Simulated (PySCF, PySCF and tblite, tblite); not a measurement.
# C₅H₂ClF₃S: telling isomers apart by computed NMR, part 2 of 4

PySCF and tblite. Atoms count from 0. The steps go on from the part before.

## 9. Boltzmann average, isomer B: properties at wB97X-D/pcSseg-1 in acetonitrile

Job settings and geometry (Å):

```
{"job": {"study": "conf", "smiles": "FC(F)(F)c1ccsc1Cl", "search": {"seed": 3909, "n_embed": 45, "ff_keep": 10, "window": 2.5, "nmax": 2, "temps": [250, 298.15, 350], "t_ref": 298.15, "order": 0.0005}, "level": {"nmr": {"xc": "wB97X-D", "basis": "pcSseg-1", "solvent": "acetonitrile"}, "sp": {"xc": "B3LYP", "basis": "def2-SVP", "solvent": "acetonitrile"}}, "kind": "conf"}, "charge": 0, "multiplicity": 1}
F     -2.402643     0.039149    -0.821892
C     -1.592389    -0.493935     0.109009
F     -2.168822    -0.238881     1.296408
F     -1.643830    -1.821337    -0.059617
C     -0.194993     0.028491     0.023164
C      0.943316    -0.784500    -0.207394
C      2.091487    -0.066477    -0.240846
S      1.824663     1.614888     0.006328
C      0.124336     1.354719     0.159646
Cl    -0.953590     2.640939     0.445503
H      0.885034    -1.849076    -0.338961
H      3.088630    -0.424664    -0.397375
```

The log of the run:

```text
conformer  sym    E(xTB)   E(DFT)   G(298.15 K)  weight  dipole/D
    1     Cs      0.000    0.000    0.000   1.0000    3.647

mean shielding (ppm) by class
class atoms           250 K   298.15 K      350 K
  0 F  0,2,3        251.605    251.605    251.605
  1 C  1             56.058     56.058     56.058
  2 C  4             50.549     50.549     50.549
  3 C  5             55.572     55.572     55.572
  4 C  6             49.777     49.777     49.777
  5 S  7            221.934    221.934    221.934
  6 C  8             34.843     34.843     34.843
  7 Cl 9            751.883    751.883    751.883
  8 H  10            24.256     24.256     24.256
  9 H  11            24.274     24.274     24.274
```

The search (ETKDG, MMFF94s, GFN2-xTB) embedded 45 structures, kept 1 distinct ones after the force field and 1 after xTB; 1 was carried on (window 2.5 kcal/mol at the search's own energies). Energies: B3LYP/def2-SVP in acetonitrile with D3(BJ).

Conformer by conformer (298 K):

```
no.  group  mirror pair  ΔE xTB  ΔE DFT    ΔG  weight (%)  μ (D)     A, B, C (GHz)
  1     Cs           no    0.00    0.00  0.00       100.0   3.65  1.45, 0.87, 0.60
```

Energies in kcal/mol. ΔG holds xTB vibrations and rotation, symmetry numbers and mirror pairs.

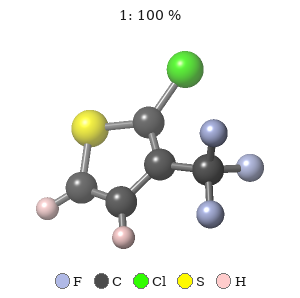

The one conformer.

Shifts against references run at the same level (1H TMS 31.81, 13C TMS 188.0 ppm of shielding), by class of atoms, at 298 K:

```
     atoms                                         environment    average
        C8                    aromatic carbon bearing chlorine      153.1
        C6                 aromatic CH next to the ring sulfur      138.2
        C4                         substituted aromatic carbon      137.4
        C5                                         aromatic CH      132.4
        C1                                          CF3 carbon      131.9
       H10                          hydrogen on an aromatic CH       7.55
       H11  hydrogen on an aromatic CH next to the ring sulfur       7.53
F0, F2, F3                             fluorine of a CF3 group  251.6 (σ)
        S7                                aromatic ring sulfur    222 (σ)
       Cl9                                chlorine bonded to C    752 (σ)
```

Effective distances for nuclear Overhauser effects, ⟨r⁻⁶⟩^(−1/6) over all pairs of two classes (Å): H10···H11 2.62.

## 10. GFN2-xTB relaxation, isomer C, conformer 1

Job settings and geometry (Å):

```
{"job": {"xc": "GFN2-xTB", "basis": "xTB", "kind": "relax"}, "charge": 0, "multiplicity": 1}
F     -2.323600    -0.980000    -1.319000
C     -1.961500    -0.470800    -0.124200
F     -2.354300    -1.361800     0.835900
F     -2.682000     0.666700     0.067500
C     -0.491100    -0.212300    -0.038700
C      0.162600     0.988300     0.173300
C      1.588000     0.844200     0.166700
C      1.952100    -0.457200    -0.051000
Cl     3.548400    -1.087500    -0.141100
S      0.622800    -1.501300    -0.254000
H     -0.351900     1.928000     0.333500
H      2.291800     1.643000     0.325100
```

The log of the run:

```text
step      E/eV     max force
  0    -917.19611    1.073
  1    -917.24528    0.440
  2    -917.25904    0.294
  3    -917.26302    0.185
  4    -917.26556    0.110
  5    -917.26657    0.106
  6    -917.26807    0.088
  7    -917.26894    0.089
  8    -917.26956    0.057
  9    -917.26999    0.065
 10    -917.27041    0.073
 11    -917.27087    0.080
 12    -917.27145    0.087
 13    -917.27209    0.087
 14    -917.27265    0.070
 15    -917.27302    0.048
 16    -917.27324    0.040
 17    -917.27324    0.040
 18    -917.27332    0.032
 19    -917.27342    0.019
 20    -917.27344    0.017
 21    -917.27348    0.012
 22    -917.27349    0.009
 23    -917.27351    0.010
 24    -917.27352    0.009
 25    -917.27352    0.007
 26    -917.27353    0.006
 27    -917.27353    0.004
 28    -917.27353    0.003
```

Relaxing gained 0.077 eV and moved the atoms by 0.04 Å on average (rms).

## 11. Shieldings, isomer C, conformer 1: wB97X-D/pcSseg-1 in acetonitrile

Job settings and geometry (Å):

```
{"job": {"xc": "wB97X-D", "basis": "pcSseg-1", "solvent": "acetonitrile", "kind": "nmr", "pop": false}, "charge": 0, "multiplicity": 1}
F     -2.344471    -0.953842    -1.295923
C     -1.943194    -0.456262    -0.112798
F     -2.378723    -1.322913     0.818683
F     -2.627836     0.680276     0.074406
C     -0.474261    -0.228489    -0.049365
C      0.162218     0.957638     0.169182
C      1.563978     0.827070     0.167780
C      1.961822    -0.458230    -0.052196
Cl     3.563723    -1.030954    -0.128520
S      0.628224    -1.543988    -0.263837
H     -0.355514     1.886557     0.324835
H      2.245233     1.642452     0.321725
```

The log of the run:

```text
coarse grid: 13176 points
cycle   1  E = -1349.1234658274  dE =  2.301e+00  |g| = 1.012e+00  |ddm| = 3.756e+00
cycle   2  E = -1349.1062213591  dE =  1.724e-02  |g| = 1.175e+00  |ddm| = 1.273e+00
cycle   3  E = -1349.3210214177  dE = -2.148e-01  |g| = 5.955e-02  |ddm| = 6.250e-01
cycle   4  E = -1349.3217207002  dE = -6.993e-04  |g| = 2.910e-02  |ddm| = 8.989e-02
cycle   5  E = -1349.3218959786  dE = -1.753e-04  |g| = 1.084e-02  |ddm| = 3.860e-02
cycle   6  E = -1349.3219252406  dE = -2.926e-05  |g| = 2.577e-03  |ddm| = 1.289e-02
cycle   7  E = -1349.3219276009  dE = -2.360e-06  |g| = 7.522e-04  |ddm| = 4.480e-03
final grid: 125088 points
cycle   8  E = -1349.4089952785  dE = -1.957e-04  |g| = 8.995e-03  |ddm| = 5.076e-02
cycle   9  E = -1349.4089986247  dE = -3.346e-06  |g| = 8.288e-03  |ddm| = 1.458e-02
cycle  10  E = -1349.4090086519  dE = -1.003e-05  |g| = 7.838e-04  |ddm| = 5.687e-03
cycle  11  E = -1349.4090087804  dE = -1.284e-07  |g| = 3.716e-04  |ddm| = 1.055e-03
cycle  12  E = -1349.4090088090  dE = -2.862e-08  |g| = 7.972e-05  |ddm| = 4.350e-04
cycle  13  E = -1349.4090088114  dE = -2.382e-09  |g| = 3.351e-05  |ddm| = 1.761e-04
cycle  14  E = -1349.4090088119  dE = -5.252e-10  |g| = 1.316e-05  |ddm| = 6.479e-05
converged SCF energy = -1349.4090088119

GIAO shielding tensors (ppm)
atom      isotropic    diamagn.    paramagn.     s11        s22        s33       span
  0 F      238.364     471.788    -233.424    157.767    223.665    333.661    175.894
  1 C       55.814     236.727    -180.913     52.555     54.178     60.708      8.153
  2 F      238.345     471.796    -233.451    157.666    223.732    333.638    175.972
  3 F      264.077     473.341    -209.264    182.754    253.599    355.877    173.123
  4 C       47.460     269.207    -221.746    -25.703     50.829    117.254    142.957
  5 C       49.035     249.202    -200.167    -31.074     24.249    153.931    185.005
  6 C       52.700     250.362    -197.662    -26.041     43.746    140.393    166.434
  7 C       31.280     261.588    -230.309    -58.989     57.971     94.857    153.846
  8 Cl     747.481    1144.587    -397.105    518.743    735.557    988.144    469.401
  9 S      247.126    1055.447    -808.322     78.266    301.961    361.150    282.883
 10 H       23.974      30.838      -6.864     20.213     23.933     27.774      7.561
 11 H       24.422      29.892      -5.470     20.595     24.177     28.493      7.897
```

It took 64 s on 1 thread of Arm Neoverse N1, shared host.

In short: HOMO -9.08 eV, LUMO 0.29 eV; dipole 2.73 D.

## 12. Single-point energy, isomer C, conformer 1: B3LYP/def2-SVP in acetonitrile

The job, as its differences from that of step 11:

```diff
@@ -1,2 +1,2 @@
-{"job": {"xc": "wB97X-D", "basis": "pcSseg-1", "solvent": "acetonitrile", "kind": "nmr", "pop": false}, "charge": 0, "multiplicity": 1}
+{"job": {"xc": "B3LYP", "basis": "def2-SVP", "solvent": "acetonitrile", "kind": "sp"}, "charge": 0, "multiplicity": 1}
 F     -2.344471    -0.953842    -1.295923
```

The log of the run:

```text
coarse grid: 13176 points
cycle   1  E = -1348.7062738340  dE =  1.871e+00  |g| = 9.686e-01  |ddm| = 4.449e+00
cycle   2  E = -1348.4729340145  dE =  2.333e-01  |g| = 1.518e+00  |ddm| = 2.053e+00
cycle   3  E = -1348.8767489965  dE = -4.038e-01  |g| = 8.438e-02  |ddm| = 1.302e+00
cycle   4  E = -1348.8775603697  dE = -8.114e-04  |g| = 6.278e-02  |ddm| = 1.436e-01
cycle   5  E = -1348.8785392121  dE = -9.788e-04  |g| = 1.120e-02  |ddm| = 6.754e-02
cycle   6  E = -1348.8785636405  dE = -2.443e-05  |g| = 5.586e-03  |ddm| = 1.716e-02
cycle   7  E = -1348.8785716607  dE = -8.020e-06  |g| = 1.016e-03  |ddm| = 6.687e-03
final grid: 125088 points
cycle   8  E = -1349.0331577536  dE = -3.084e-05  |g| = 6.334e-03  |ddm| = 3.020e-02
cycle   9  E = -1349.0331478653  dE =  9.888e-06  |g| = 9.295e-03  |ddm| = 1.520e-02
cycle  10  E = -1349.0331658195  dE = -1.795e-05  |g| = 6.584e-04  |ddm| = 9.664e-03
cycle  11  E = -1349.0331659118  dE = -9.231e-08  |g| = 3.122e-04  |ddm| = 1.048e-03
cycle  12  E = -1349.0331659347  dE = -2.289e-08  |g| = 7.842e-05  |ddm| = 3.640e-04
cycle  13  E = -1349.0331659362  dE = -1.522e-09  |g| = 1.900e-05  |ddm| = 1.171e-04
cycle  14  E = -1349.0331659363  dE = -8.231e-11  |g| = 5.061e-06  |ddm| = 2.536e-05
converged SCF energy = -1349.0331659363
```

Run time: 19 s. Hardware: 1 thread of Arm Neoverse N1, shared host.

In short: HOMO -6.82 eV, LUMO -1.30 eV; dipole 2.60 D.

## 13. The ensemble, isomer C: properties at wB97X-D/pcSseg-1 in acetonitrile

Job settings and geometry (Å):

```
{"job": {"study": "conf", "smiles": "FC(F)(F)c1ccc(Cl)s1", "search": {"seed": 3909, "n_embed": 45, "ff_keep": 10, "window": 2.5, "nmax": 2, "temps": [250, 298.15, 350], "t_ref": 298.15, "order": 0.0005}, "level": {"nmr": {"xc": "wB97X-D", "basis": "pcSseg-1", "solvent": "acetonitrile"}, "sp": {"xc": "B3LYP", "basis": "def2-SVP", "solvent": "acetonitrile"}}, "kind": "conf"}, "charge": 0, "multiplicity": 1}
F     -2.344471    -0.953842    -1.295923
C     -1.943194    -0.456262    -0.112798
F     -2.378723    -1.322913     0.818683
F     -2.627836     0.680276     0.074406
C     -0.474261    -0.228489    -0.049365
C      0.162218     0.957638     0.169182
C      1.563978     0.827070     0.167780
C      1.961822    -0.458230    -0.052196
Cl     3.563723    -1.030954    -0.128520
S      0.628224    -1.543988    -0.263837
H     -0.355514     1.886557     0.324835
H      2.245233     1.642452     0.321725
```

The log of the run:

```text
conformer  sym    E(xTB)   E(DFT)   G(298.15 K)  weight  dipole/D
    1     Cs      0.000    0.000    0.000   1.0000    2.598

mean shielding (ppm) by class
class atoms           250 K   298.15 K      350 K
  0 F  0,2,3        246.929    246.929    246.929
  1 C  1             55.814     55.814     55.814
  2 C  4              47.46      47.46      47.46
  3 C  5             49.035     49.035     49.035
  4 C  6               52.7       52.7       52.7
  5 C  7             31.279     31.279     31.279
  6 Cl 8            747.481    747.481    747.481
  7 S  9            247.126    247.126    247.126
  8 H  10            23.974     23.974     23.974
  9 H  11            24.422     24.422     24.422
```

The search (ETKDG, MMFF94s, GFN2-xTB) embedded 45 structures, kept 1 distinct ones after the force field and 1 after xTB; 1 was carried on (window 2.5 kcal/mol at the search's own energies). Energies: B3LYP/def2-SVP in acetonitrile with D3(BJ).

The conformers at 298 K:

```
no.  group  mirror pair  ΔE xTB  ΔE DFT    ΔG  weight (%)  μ (D)     A, B, C (GHz)
  1     Cs           no    0.00    0.00  0.00       100.0   2.60  2.69, 0.52, 0.47
```

Energies in kcal/mol. ΔG holds xTB vibrations and rotation, symmetry numbers and mirror pairs.

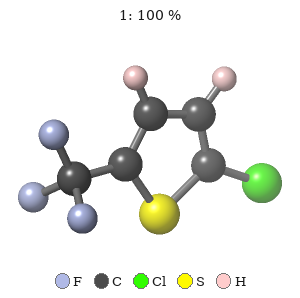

The one conformer.

Shifts against references run at the same level (1H TMS 31.81, 13C TMS 188.0 ppm of shielding), by class of atoms, at 298 K:

```
     atoms                                          environment    average
        C7                     aromatic carbon bearing chlorine      156.7
        C4  substituted aromatic carbon next to the ring sulfur      140.5
        C5                                          aromatic CH      139.0
        C6                                          aromatic CH      135.3
        C1                                           CF3 carbon      132.2
       H10                           hydrogen on an aromatic CH       7.83
       H11                           hydrogen on an aromatic CH       7.38
F0, F2, F3                              fluorine of a CF3 group  246.9 (σ)
       Cl8                                 chlorine bonded to C    747 (σ)
        S9                                 aromatic ring sulfur    247 (σ)
```

Effective distances for nuclear Overhauser effects, ⟨r⁻⁶⟩^(−1/6) over all pairs of two classes (Å): H10···H11 2.61.

## 14. GFN2-xTB relaxation, isomer D, conformer 1

Job settings and geometry (Å):

```
{"job": {"xc": "GFN2-xTB", "basis": "xTB", "kind": "relax"}, "charge": 0, "multiplicity": 1}
F     -2.138600     0.757700    -1.017700
C     -1.701800     0.078900     0.053700
F     -2.385100    -1.096100     0.101100
F     -2.063400     0.781600     1.158100
C     -0.228400    -0.157900     0.015400
C      0.367600    -1.406600    -0.010100
S      2.079100    -1.324700    -0.077700
C      2.054800     0.384000    -0.079200
C      0.770000     0.872400    -0.035700
Cl     0.397700     2.548400    -0.028800
H     -0.120600    -2.373400     0.015900
H      2.970000     0.935100    -0.121100
```

The log of the run:

```text
step      E/eV     max force
  0    -917.37765    1.309
  1    -917.40956    0.457
  2    -917.41865    0.332
  3    -917.42168    0.098
  4    -917.42237    0.088
  5    -917.42326    0.076
  6    -917.42404    0.083
  7    -917.42464    0.057
  8    -917.42492    0.043
  9    -917.42505    0.031
 10    -917.42505    0.031
 11    -917.42509    0.021
 12    -917.42516    0.017
 13    -917.42518    0.015
 14    -917.42519    0.016
 15    -917.42521    0.012
 16    -917.42522    0.013
 17    -917.42524    0.011
 18    -917.42525    0.009
 19    -917.42526    0.007
 20    -917.42526    0.006
 21    -917.42526    0.005
 22    -917.42527    0.006
 23    -917.42527    0.006
 24    -917.42528    0.005
 25    -917.42528    0.006
 26    -917.42528    0.006
 27    -917.42528    0.005
 28    -917.42528    0.004
```

Relaxing gained 0.048 eV and moved the atoms by 0.02 Å on average (rms).

## 15. Shieldings, isomer D, conformer 1: wB97X-D/pcSseg-1 in acetonitrile

Job settings and geometry (Å):

```
{"job": {"xc": "wB97X-D", "basis": "pcSseg-1", "solvent": "acetonitrile", "kind": "nmr", "pop": false}, "charge": 0, "multiplicity": 1}
F     -2.127101     0.753945    -1.005614
C     -1.677118     0.074397     0.060411
F     -2.370509    -1.074033     0.098082
F     -2.046342     0.775845     1.143079
C     -0.203556    -0.169843     0.006983
C      0.363599    -1.409714    -0.008216
S      2.067646    -1.329650    -0.073482
C      2.040507     0.384812    -0.081158
C      0.769613     0.869532    -0.035154
Cl     0.372398     2.535438    -0.027911
H     -0.140481    -2.355484     0.015675
H      2.952541     0.944069    -0.118723
```

The log of the run:

```text
coarse grid: 13176 points
cycle   1  E = -1349.1469121119  dE =  2.301e+00  |g| = 9.786e-01  |ddm| = 3.707e+00
cycle   2  E = -1349.1377654662  dE =  9.147e-03  |g| = 1.124e+00  |ddm| = 1.261e+00
cycle   3  E = -1349.3269123380  dE = -1.891e-01  |g| = 7.031e-02  |ddm| = 6.260e-01
cycle   4  E = -1349.3278467740  dE = -9.344e-04  |g| = 3.106e-02  |ddm| = 1.023e-01
cycle   5  E = -1349.3280695209  dE = -2.227e-04  |g| = 8.369e-03  |ddm| = 4.585e-02
cycle   6  E = -1349.3280871303  dE = -1.761e-05  |g| = 2.567e-03  |ddm| = 1.183e-02
cycle   7  E = -1349.3280888120  dE = -1.682e-06  |g| = 6.652e-04  |ddm| = 4.950e-03
final grid: 125088 points
cycle   8  E = -1349.4138864035  dE = -1.985e-04  |g| = 9.763e-03  |ddm| = 6.198e-02
cycle   9  E = -1349.4138894654  dE = -3.062e-06  |g| = 9.217e-03  |ddm| = 1.564e-02
cycle  10  E = -1349.4139018021  dE = -1.234e-05  |g| = 8.231e-04  |ddm| = 5.869e-03
cycle  11  E = -1349.4139019233  dE = -1.212e-07  |g| = 4.127e-04  |ddm| = 1.099e-03
cycle  12  E = -1349.4139019568  dE = -3.352e-08  |g| = 8.899e-05  |ddm| = 4.666e-04
cycle  13  E = -1349.4139019588  dE = -2.015e-09  |g| = 2.936e-05  |ddm| = 1.414e-04
cycle  14  E = -1349.4139019591  dE = -2.738e-10  |g| = 8.164e-06  |ddm| = 5.121e-05
converged SCF energy = -1349.4139019591

GIAO shielding tensors (ppm)
atom      isotropic    diamagn.    paramagn.     s11        s22        s33       span
  0 F      249.762     472.761    -222.999    171.109    242.035    336.143    165.033
  1 C       56.436     236.247    -179.811     51.545     53.108     64.655     13.111
  2 F      260.209     472.635    -212.426    182.900    240.645    357.082    174.182
  3 F      250.035     472.757    -222.722    171.431    242.420    336.254    164.822
  4 C       51.746     263.240    -211.494    -17.988     48.037    125.188    143.176
  5 C       44.024     253.032    -209.008    -46.121     25.370    152.824    198.944
  6 S      276.930    1055.065    -778.135    123.676    277.413    429.702    306.027
  7 C       48.995     256.926    -207.931    -34.558     43.035    138.508    173.066
  8 C       53.557     251.579    -198.022    -28.479     74.461    114.690    143.169
  9 Cl     780.288    1146.323    -366.035    544.253    782.787   1013.824    469.572
 10 H       23.633      30.064      -6.431     19.776     24.565     26.557      6.781
 11 H       24.167      29.974      -5.807     20.108     25.768     26.625      6.518
```

Run time: 64 s. Hardware: 1 thread of Arm Neoverse N1, shared host.

In short: HOMO -9.16 eV, LUMO 0.64 eV; dipole 4.15 D.

(Continued in part 3 of 4.)
